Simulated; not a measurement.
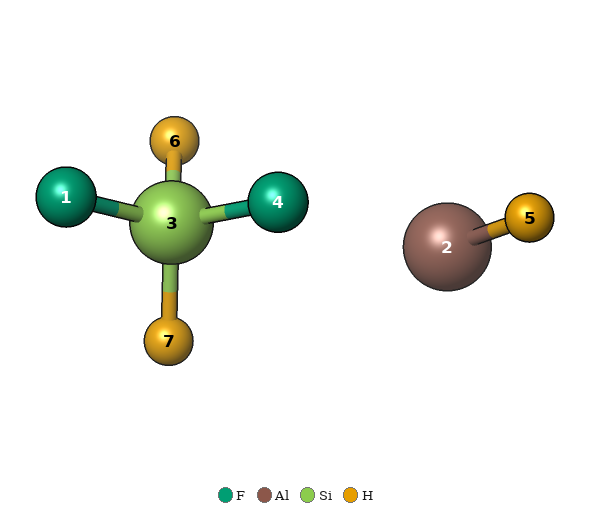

The geometry was computed by an optimisation with PBE0-D4/def2-TZVP. No frequency run is at hand to confirm it as a minimum.

Give these bond angles: F1–Si3–F4, F1–Si3–H6, F4–Si3–H6, H6–Si3–H7.

```tsv
angle	degrees
F1–Si3–F4	105.2
F1–Si3–H6	108.6
F4–Si3–H6	108.7
H6–Si3–H7	116.3
```

Run time: the PBE0-D4/def2-TZVP run behind this (7 atoms in its input) took 11 s (wall time) on 2 threads of AMD EPYC 9R45. The host was shared, and the program was a development build.
